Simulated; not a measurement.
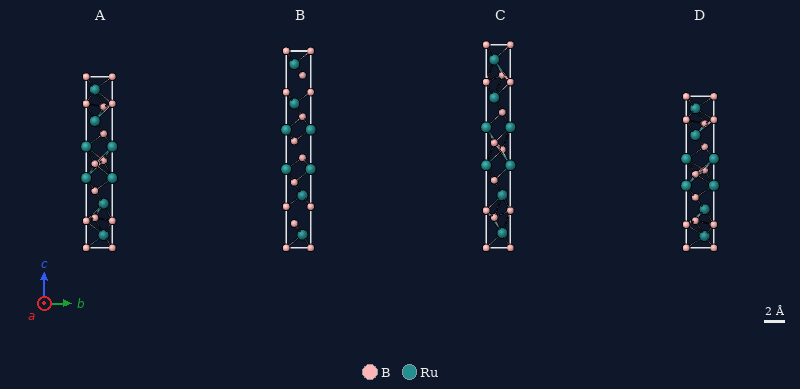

4 geometries from one relaxation of crystalline B₃Ru₂ (built on the tetradymite_166 type) (coarse preliminary run), in shuffled order. The picture is a ball-and-stick view of the conventional cell (3 times the calculation's cell), seen along the a axis. Lengths and directions refer to the drawn axes.

Case: tetradymite type (R-3m, No. 166).

All numbers below come from DFT PBE, scalar-relativistic, plane waves, PAW. (plane-wave cutoff 420 eV; k-point mesh 6 × 6 × 6; occupations gaussian; smearing width 0.1 eV; no spin polarisation; cell and atoms relaxed; force threshold 0.04 eV/Å; at most 70 steps)

Question: Order the frames from highest to lowest energy.

Answer: B, C, A, D. They are steps 0, 3, 9, 19, at +795 meV per atom, +276 meV per atom, +64.8 meV per atom relative to the last. Over 15 accepted moves (19 points after the start) the energy falls by 795 meV per atom. Largest force component: 4 eV/Å at the start, 0.0078 eV/Å at the end. Pressure: 37.11 GPa at the start and 0.24 GPa at the end. The line search rejected the trial steps at points 7, 12 of the run. The SCF was repeated twice at an unchanged geometry on a basis and grid sized afresh for the cell, which shifted the energy by 7.2 meV per atom at most. The largest moves relative to the cell, 0.86 Å, are those of B atoms. Largest moves by element: B 0.86 Å, Ru 0.18 Å. The volume changes by −1.7 %, with a = b 2.865 → 3.239 Å (+13.0 %), c 19.921 → 15.319 Å (−23.1 %). Some distances before and after: Ru–Ru 3.984 → 2.712 Å, B–Ru 3.291 → 2.199 Å, B–B 2.377 → 1.912 Å, B–Ru 2.008 → 2.432 Å. New bonds form: B–B (2.38 → 1.91 Å), B–Ru (3.29 → 2.20 Å). Bond angles that change, for instance: Ru–B–Ru 95.0° → 86.3°, B–Ru–B 85.0° → 93.7°, Ru–B–Ru 85.0° → 93.7°. The space group stays R-3m (No. 166).

Run time: the PBE cell relaxation behind this (5 atoms in its input) needed 52 s on one thread of Arm Neoverse V1, with a peak memory of 0.34 GiB. The command was `dft run input.yaml --threads 1 --pin off --max-ram 2560MiB --backend cpu --events-out ev --progress --plain --runs-dir out`. The host was shared with other jobs. The program was a development build.
